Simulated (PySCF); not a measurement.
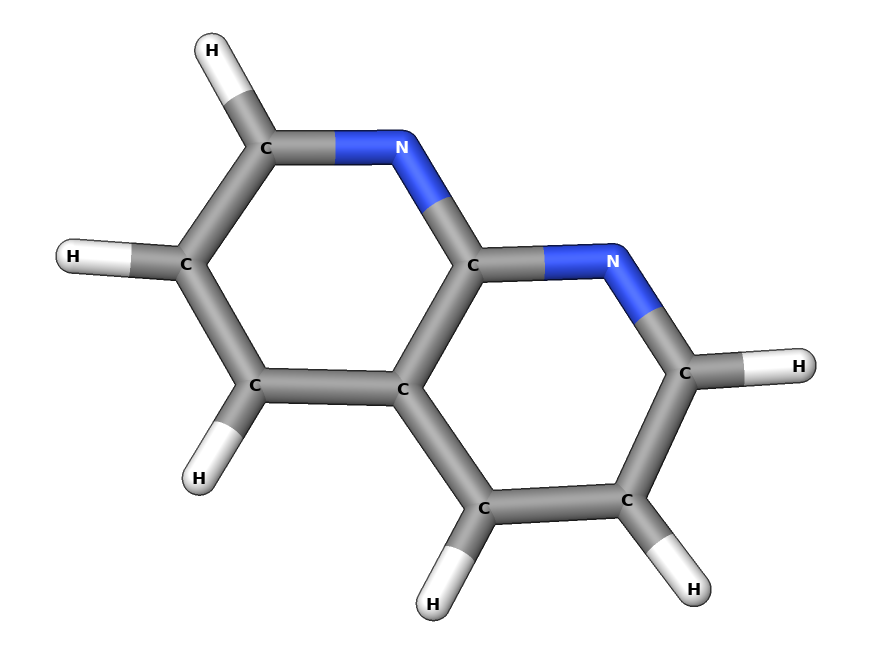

Every bond is drawn as one stick, whatever its order.

Computed geometry: PBE0-D3(BJ)/def2-SVP optimisation. No frequency run is at hand to confirm it as a minimum.

**Give the formula.**

C₈H₆N₂, 16 atoms: 8 carbon, 6 hydrogen and 2 nitrogen.

**Count the bonded pairs by element.**

7 C–C, 6 C–H, 4 C–N.

**Give a SMILES string for it.**

c1cnc2ncccc2c1

**Give the symmetry (Schoenflies symbol).**

C2v.

More results for the same structure follow; atom numbers are the same in all pictures, views and colours differ.

### Shape

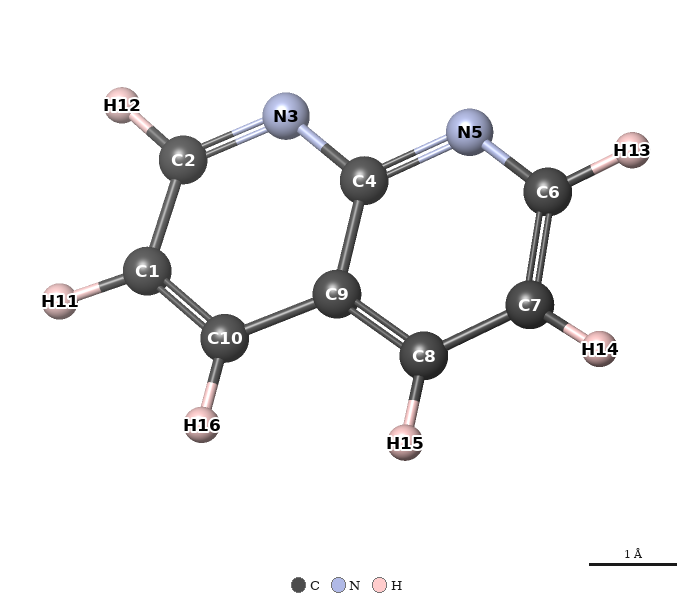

No frequency run is at hand to confirm it as a minimum.

Give the bond lengths. Leave out bonds to hydrogen.

```
  bond  length (Å)     order
 C1–C2       1.418  aromatic
C1–C10       1.372  aromatic
 C2–N3       1.309  aromatic
 N3–C4       1.354  aromatic
 C4–N5       1.354  aromatic
 C4–C9       1.431  aromatic
 N5–C6       1.309  aromatic
 C6–C7       1.418  aromatic
 C7–C8       1.372  aromatic
 C8–C9       1.415  aromatic
C9–C10       1.415  aromatic
```

### Excitation

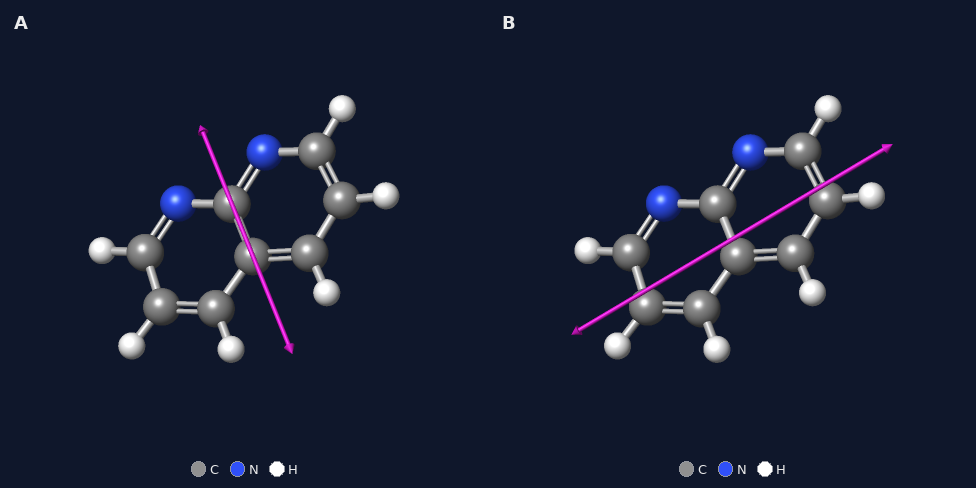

The double arrows show the directions of two transition dipoles from the ground state (lengths mean nothing). No frequency run is at hand to confirm it as a minimum. Method: TDDFT CAM-B3LYP/def2-SVPD, vertical, IEF-PCM chloroform (non-equilibrium linear response), core orbitals frozen in the response (PySCF 2.14.0).

**One belongs to singlet state 2 and one to singlet state 4. Which is which?**

A: state 4, 5.02 eV (247 nm), oscillator strength 0.075, mainly HOMO−1 → LUMO (weight 0.88).
B: state 2, 4.68 eV (265 nm), oscillator strength 0.18, mainly HOMO → LUMO (weight 0.80).

### NMR shielding

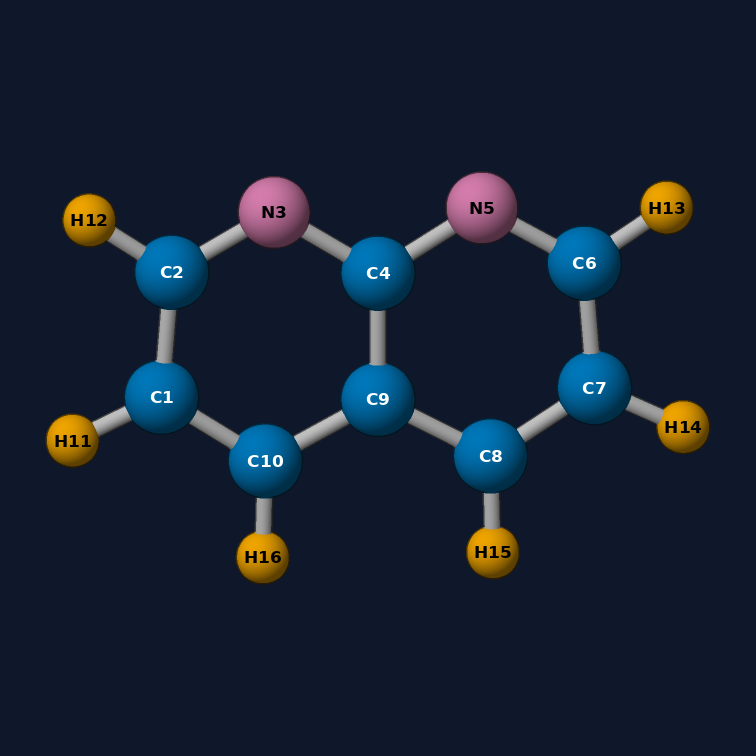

No frequency run is at hand to confirm it as a minimum. Method: GIAO PBE0/pcSseg-1 NMR shielding, non-relativistic, IEF-PCM chloroform (PySCF 2.14.0). Principal shieldings σ11 ≤ σ22 ≤ σ33, span Ω = σ33 − σ11, skew κ = 3(σiso − σ22)/Ω.

Give the shielding tensors of the C atoms.

```csv
atom,σ11,σ22,σ33,σiso,Ω,κ
"C1, C7",−55.1,49.2,175.1,56.4,230.2,0.09
"C2, C6",−83.9,15.6,143.0,24.9,226.9,0.12
C4,−50.6,−15.9,142.8,25.4,193.4,0.64
"C8, C10",−64.8,17.8,165.5,39.5,230.3,0.28
C9,−19.5,−1.8,195.8,58.2,215.3,0.84
```

Shieldings and span in ppm.

### Ring current

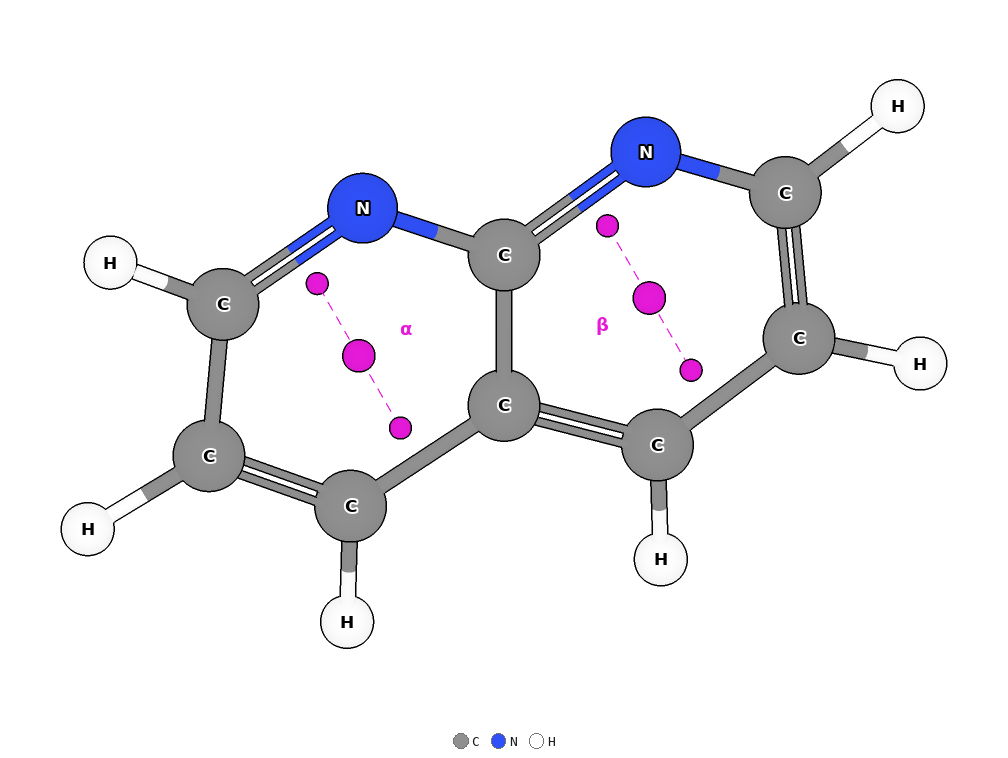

The small points mark where nucleus-independent chemical shifts (NICS) were computed: at the centre of each lettered ring and 1 Å above and below it. No frequency run is at hand to confirm it as a minimum. Method: GIAO PBE0/pcSseg-1 NMR shielding, non-relativistic, IEF-PCM chloroform (PySCF 2.14.0).

Give NICS(0), NICS(1) and the out-of-plane component NICS(1)zz for each ring (means of the two sides).

| ring | members | NICS(0) | NICS(1) | NICS(1)zz |
| --- | --- | --- | --- | --- |
| α | C5N | −8.0 | −11.7 | −28.8 |
| β | C5N | −8.0 | −11.6 | −28.8 |

Values in ppm.

**What do the values say about the ring currents?**

Ring α: diatropic, as in an aromatic ring. Ring β: diatropic, as in an aromatic ring. NICS is one index among several.

Wall-clock times with 16 atoms in the input: PBE0/pcSseg-1 NMR shielding, 36 s; TDDFT CAM-B3LYP/def2-SVPD, 56 s; PBE0-D3(BJ)/def2-SVP geometry optimisation, 1.8 min. They ran on one thread of Arm Neoverse V1. Each time covers all that its run computed. The hosts were shared, so the times are rough.
